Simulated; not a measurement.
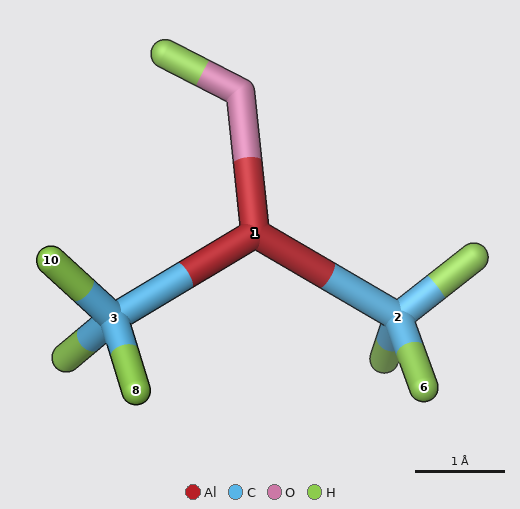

Starting structure of C₂H₇AlO. A stick model, seen at a tilt.



The calculation used RKS PBE0-D4/def2-TZVP.

Input
```yaml
crystal:
  periodic: [false, false, false]
  atoms:
    - {symbol: Al, position_ang: [-0.366378, 0.268155, -0.167641]}
    - {symbol: C, position_ang: [1.072271, 1.396648, 0.537588]}
    - {symbol: C, position_ang: [-0.201538, -0.670593, -1.883295]}
    - {symbol: O, position_ang: [-1.937473, 0.645465, 0.440490]}
    - {symbol: H, position_ang: [0.905985, 1.675317, 1.582830]}
    - {symbol: H, position_ang: [2.054904, 0.918076, 0.469675]}
    - {symbol: H, position_ang: [1.140558, 2.332012, -0.028954]}
    - {symbol: H, position_ang: [0.777705, -1.147922, -1.996009]}
    - {symbol: H, position_ang: [-0.307111, 0.025083, -2.723239]}
    - {symbol: H, position_ang: [-0.961028, -1.447603, -2.015653]}
    - {symbol: H, position_ang: [-2.728664, 0.382067, -0.025391]}
basis:
  gaussian: {orbitals: def2-TZVP}
hamiltonian: {xc: pbe0, dispersion: d4}
relax: {f_tol: 0.005, max_steps: 200}
```

Command:
```bash
dft run in.yaml --threads 8 --pin off --events-out ev --progress --plain --max-ram 19148MiB
```

### What does the optimiser find from here?

The energy falls by 10.7 kJ/mol in 22 accepted moves (26 points after the start). Largest force component: 1 eV/Å at the start, 0.0047 eV/Å at the end. The line search rejected the trial steps at points 7, 9, 10, 20 of the run, counted from 0. The forces were under the threshold at step 6 (counted from 0), but the run went on from there. H7 moves most after the best rigid fit: 0.44 Å. By element the largest moves are H 0.44 Å, Al 0.21 Å, O 0.15 Å, C 0.10 Å. Among the contacts that change: Al1–O4 1.726 → 1.705 Å, Al1–C2 1.960 → 1.945 Å. Among other motions, groups turn about Al1–C2 by about 30°.

Step by step:

```json
{"step": "0", "E − E(0), kJ/mol": "0.00", "largest force component, eV/Å": "0.9964", "note": ""}
{"step": "1", "E − E(0), kJ/mol": "-7.89", "largest force component, eV/Å": "0.4825", "note": ""}
{"step": "2", "E − E(0), kJ/mol": "-9.43", "largest force component, eV/Å": "0.3109", "note": ""}
{"step": "3", "E − E(0), kJ/mol": "-10.23", "largest force component, eV/Å": "0.1448", "note": ""}
{"step": "4", "E − E(0), kJ/mol": "-10.51", "largest force component, eV/Å": "0.0325", "note": ""}
{"step": "5", "E − E(0), kJ/mol": "-10.55", "largest force component, eV/Å": "0.0130", "note": ""}
{"step": "6", "E − E(0), kJ/mol": "-10.57", "largest force component, eV/Å": "0.0036", "note": ""}
{"step": "7", "E − E(0), kJ/mol": "-10.56", "largest force component, eV/Å": "0.1011", "note": "rejected"}
{"step": "8", "E − E(0), kJ/mol": "-10.60", "largest force component, eV/Å": "0.0080", "note": ""}
{"step": "9", "E − E(0), kJ/mol": "-10.52", "largest force component, eV/Å": "0.1431", "note": "rejected"}
{"step": "10", "E − E(0), kJ/mol": "-10.58", "largest force component, eV/Å": "0.0687", "note": "rejected"}
{"step": "11", "E − E(0), kJ/mol": "-10.61", "largest force component, eV/Å": "0.0043", "note": ""}
{"step": "12", "E − E(0), kJ/mol": "-10.62", "largest force component, eV/Å": "0.0432", "note": ""}
{"step": "13", "E − E(0), kJ/mol": "-10.64", "largest force component, eV/Å": "0.0407", "note": ""}
{"step": "14", "E − E(0), kJ/mol": "-10.65", "largest force component, eV/Å": "0.0320", "note": ""}
{"step": "15", "E − E(0), kJ/mol": "-10.67", "largest force component, eV/Å": "0.0330", "note": ""}
{"step": "16", "E − E(0), kJ/mol": "-10.68", "largest force component, eV/Å": "0.0451", "note": ""}
{"step": "17", "E − E(0), kJ/mol": "-10.68", "largest force component, eV/Å": "0.0311", "note": ""}
{"step": "18", "E − E(0), kJ/mol": "-10.70", "largest force component, eV/Å": "0.0033", "note": ""}
{"step": "19", "E − E(0), kJ/mol": "-10.70", "largest force component, eV/Å": "0.0057", "note": ""}
{"step": "20", "E − E(0), kJ/mol": "-10.69", "largest force component, eV/Å": "0.0499", "note": "rejected"}
{"step": "21", "E − E(0), kJ/mol": "-10.71", "largest force component, eV/Å": "0.0116", "note": ""}
{"step": "22", "E − E(0), kJ/mol": "-10.71", "largest force component, eV/Å": "0.0159", "note": ""}
{"step": "23", "E − E(0), kJ/mol": "-10.71", "largest force component, eV/Å": "0.0207", "note": ""}
{"step": "24", "E − E(0), kJ/mol": "-10.71", "largest force component, eV/Å": "0.0135", "note": ""}
{"step": "25", "E − E(0), kJ/mol": "-10.71", "largest force component, eV/Å": "0.0065", "note": ""}
{"step": "26", "E − E(0), kJ/mol": "-10.71", "largest force component, eV/Å": "0.0047", "note": ""}
```

The structure at the end:

```xyz
11

Al   -0.3984    0.4376   -0.2918
C     1.0650    1.4301    0.5189
C    -0.2243   -0.5955   -1.9405
O    -1.8953    0.5272    0.5187
H     0.7391    1.9899    1.3983
H     1.8740    0.7604    0.8290
H     1.5065    2.1393   -0.1889
H     0.7220   -1.1444   -1.9706
H    -0.2241    0.0699   -2.8114
H    -1.0344   -1.3151   -2.0849
H    -2.6810    0.0773    0.2136
```

After the run, drawn alike:

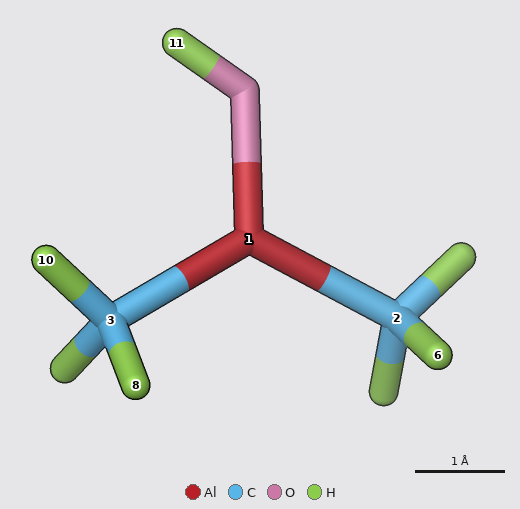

Run time: the PBE0-D4/def2-TZVP relaxation behind this (11 atoms in its input) took 26 s of wall time on 8 threads of Arm Neoverse V2. The host was shared with other jobs. The program was a development build.
